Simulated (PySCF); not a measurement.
# NMR shielding calculation of C3H9NSi2

The run: NMR shielding calculation of C3H9NSi2, SMILES C=NC1[SiH2]C[SiH2]1. Method and program: GIAO PBE0/pcSseg-1 NMR shielding, non-relativistic, gas phase (PySCF 2.14.0).

The geometry comes from this level: GFN2-xTB. Figures and captions count atoms from 1; the log counts them from 0 in places.

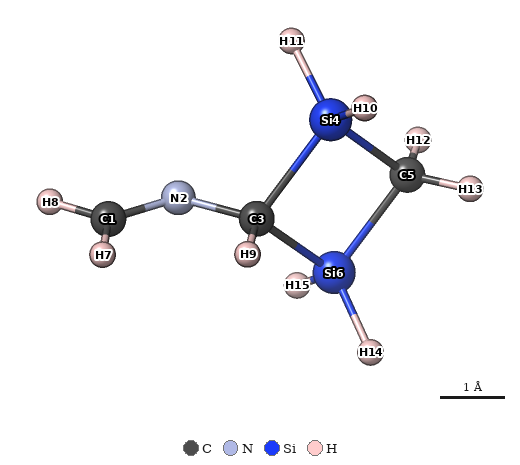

Fig. 1: The structure as given in the input (ball-and-stick view, seen at a tilt; atoms are numbered from 1 in the order of the input).

## Summary

```csv
quantity,value
outcome,converged
total energy,−752.932090 hartree
HOMO,−6.99 eV
LUMO,−0.15 eV
dipole moment,1.06 D
"isotropic shielding, C",40.8 to 196.0 ppm
"isotropic shielding, N",−145.6 ppm
"isotropic shielding, Si",376.4 to 376.5 ppm
"isotropic shielding, H",24.4 to 31.1 ppm
hardware,"1 CPU thread, shared host"
wall time,19 s
peak memory,0.74 GiB
```

## The input
```
{"job": {"kind": "nmr", "xc": "PBE0", "basis": "pcSseg-1"}, "charge": 0, "multiplicity": 1}
C      2.749152    -0.012136     0.077223
N      1.569591    -0.277186    -0.260798
C      0.469505     0.269978     0.430898
Si    -0.813066    -1.101207     0.917719
C     -2.063398    -0.267841    -0.275253
Si    -0.799866     1.079341    -0.792546
H      3.014215     0.646651     0.914472
H      3.562292    -0.451701    -0.481194
H      0.786899     0.922244     1.264397
H     -1.185174    -1.044582     2.335061
H     -0.392945    -2.449649     0.550290
H     -2.399569    -0.904777    -1.089021
H     -2.959906     0.116242     0.204732
H     -1.168600     2.443542    -0.399961
H     -0.373542     1.039073    -2.187725
```

The first line tells a small driver script what to run in PySCF; the rest is the geometry in Å.

Command:
```bash
OMP_NUM_THREADS=1 python <driver script> task.json out
```

## The program's output
```
coarse grid: 13152 points
cycle   1  E = -752.8452891045  dE =  5.305e-01  |g| = 4.500e-01  |ddm| = 3.509e+00
cycle   2  E = -752.7971154032  dE =  4.817e-02  |g| = 6.214e-01  |ddm| = 1.052e+00
cycle   3  E = -752.8956500823  dE = -9.853e-02  |g| = 1.154e-01  |ddm| = 6.822e-01
cycle   4  E = -752.8981928305  dE = -2.543e-03  |g| = 4.362e-02  |ddm| = 1.021e-01
cycle   5  E = -752.8986263585  dE = -4.335e-04  |g| = 8.077e-03  |ddm| = 3.860e-02
cycle   6  E = -752.8986409265  dE = -1.457e-05  |g| = 2.778e-03  |ddm| = 1.130e-02
cycle   7  E = -752.8986429419  dE = -2.015e-06  |g| = 3.414e-04  |ddm| = 3.162e-03
final grid: 116816 points
cycle   8  E = -752.9320782311  dE = -2.008e-05  |g| = 6.665e-03  |ddm| = 2.105e-02
cycle   9  E = -752.9320688068  dE =  9.424e-06  |g| = 9.039e-03  |ddm| = 1.576e-02
cycle  10  E = -752.9320892387  dE = -2.043e-05  |g| = 1.650e-03  |ddm| = 9.289e-03
cycle  11  E = -752.9320898396  dE = -6.010e-07  |g| = 3.278e-04  |ddm| = 1.259e-03
cycle  12  E = -752.9320898614  dE = -2.177e-08  |g| = 8.255e-05  |ddm| = 2.735e-04
cycle  13  E = -752.9320898630  dE = -1.563e-09  |g| = 2.511e-05  |ddm| = 9.312e-05
cycle  14  E = -752.9320898631  dE = -1.492e-10  |g| = 3.854e-06  |ddm| = 2.975e-05
```

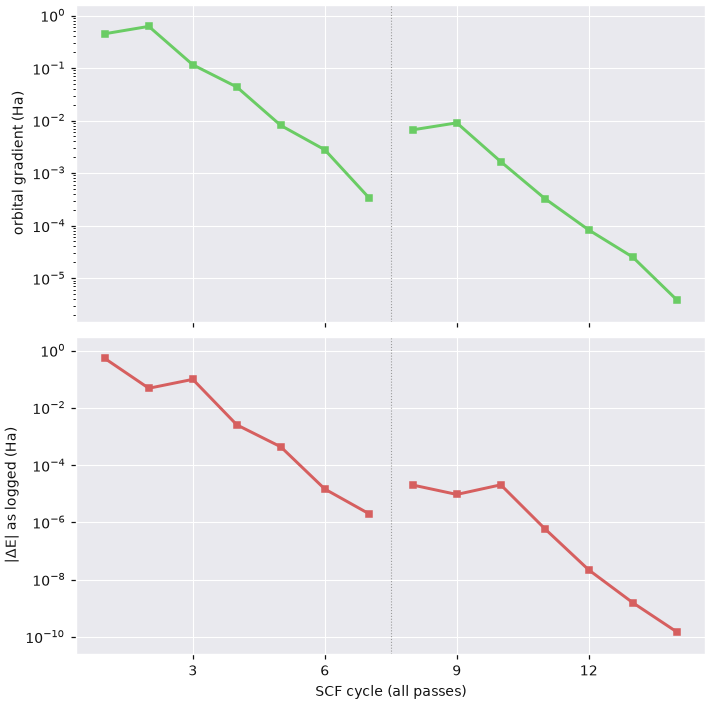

Fig. 2: Convergence of the self-consistent field: orbital gradient and size of the energy change against the SCF cycle. The dotted line marks the change from a coarse to the final integration grid. The first 7 cycles use a coarse grid, the final grid takes over at cycle 8, and the field converges after 14 cycles in all.

```
converged SCF energy = -752.9320898631

GIAO shielding tensors (ppm)
atom      isotropic    diamagn.    paramagn.     s11        s22        s33       span
  0 C       40.841     253.747    -212.907    -54.582     66.947    110.157    164.738
  1 N     -145.624     327.277    -472.901   -531.979   -178.900    274.006    805.986
  2 C      125.200     255.980    -130.780    100.340    117.739    157.520     57.180
  3 Si     376.494     880.331    -503.836    341.394    359.715    428.375     86.981
  4 C      195.975     257.887     -61.912    178.271    204.222    205.432     27.161
  5 Si     376.440     880.353    -503.913    341.428    359.812    428.079     86.651
  6 H       24.400      30.752      -6.352     21.452     24.934     26.813      5.361
  7 H       25.033      29.505      -4.472     23.125     24.195     27.780      4.655
  8 H       27.685      33.314      -5.629     26.823     27.146     29.087      2.265
  9 H       26.709      29.549      -2.840     23.763     24.861     31.502      7.739
 10 H       26.851      29.349      -2.498     24.051     24.888     31.613      7.562
 11 H       30.860      30.343       0.517     27.096     27.294     38.190     11.095
 12 H       31.077      29.925       1.151     27.398     27.449     38.382     10.984
 13 H       26.707      29.612      -2.905     23.760     24.863     31.498      7.738
 14 H       26.853      29.413      -2.560     24.047     24.897     31.615      7.568
```

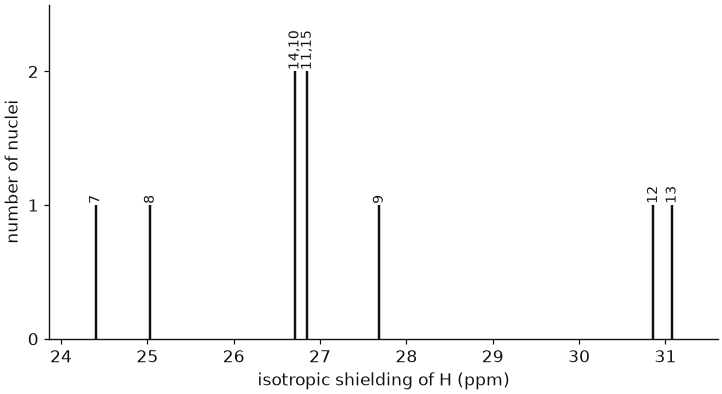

Fig. 3: Isotropic shieldings of the hydrogen nuclei in this fixed geometry, labelled by atom number; shielding grows to the right, so chemical shift grows to the left. The least shielded is H7 (24.4 ppm), the most shielded H13 (31.1 ppm).

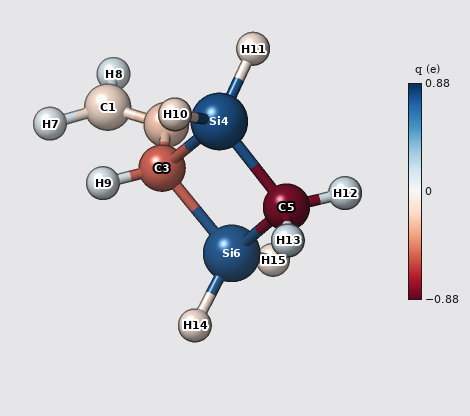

Fig. 4: IAO charges, as the colour of each atom (ball-and-stick view, seen at a tilt; atoms are numbered from 1 in the order of the input). By element: C −0.83 to −0.16, N −0.24, Si +0.77 and H −0.12 to +0.16 e.

Hardware used: one thread of Arm Neoverse V1. The machine was shared with other jobs.
